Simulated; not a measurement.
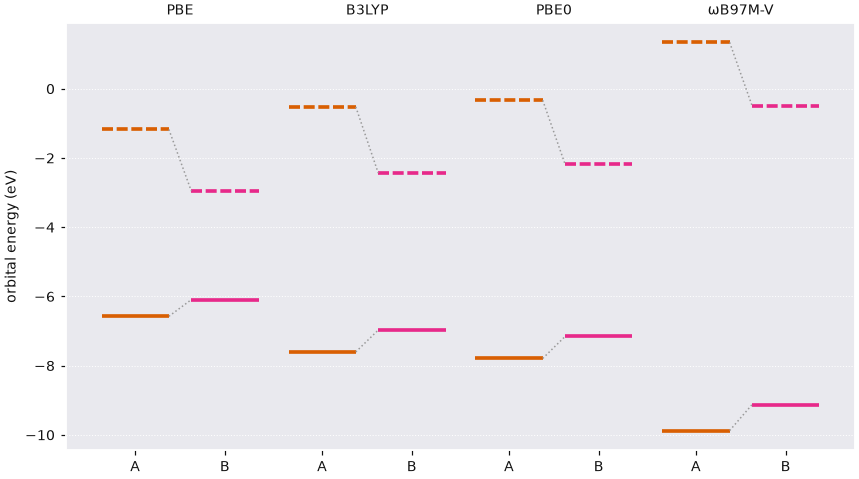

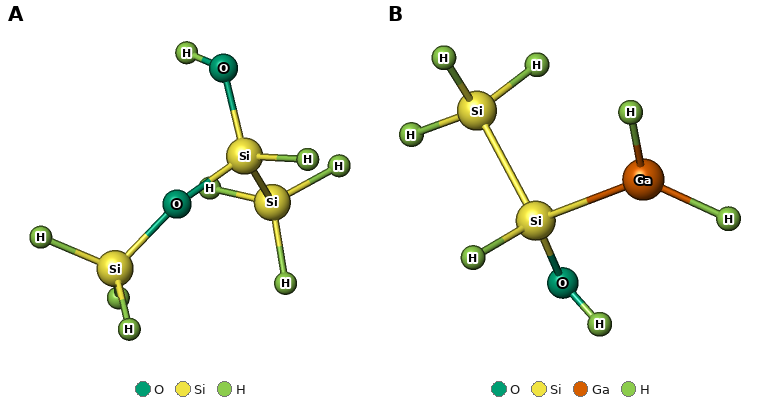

One change: A, Si₃H₈O₂ (SMILES O[Si@H]([SiH3])O[SiH3]), becomes B, GaSi₂H₇O (SMILES O[Si@H]([SiH3])[GaH2]). SiH₃O (bound through O) on Si is replaced by GaH₂. HOMO (solid) and LUMO (dashed) computed in def2-TZVPP at PBE0-D4/def2-TZVP geometries, both minima by their frequencies, gas phase. Empty levels above zero depend strongly on the basis.

### What does the change do to HOMO and LUMO?

PBE: the HOMO rises by 0.48 eV, the LUMO falls by 1.78 eV, and the separation goes from 5.40 to 3.14 eV. B3LYP: the HOMO rises by 0.63 eV, the LUMO falls by 1.91 eV, and the separation goes from 7.08 to 4.54 eV. PBE0: the HOMO rises by 0.64 eV, the LUMO falls by 1.85 eV, and the separation goes from 7.46 to 4.97 eV. ωB97M-V: the HOMO rises by 0.75 eV, the LUMO falls by 1.83 eV, and the separation goes from 11.21 to 8.63 eV.

### Do the functionals agree on the effect?

They agree on the direction for both levels; the HOMO shift lies between 0.48 and 0.75 eV and the LUMO shift between −1.91 and −1.78 eV, while the separations themselves differ by up to 5.8 eV between functionals.

Note: one conformer of each flexible molecule.
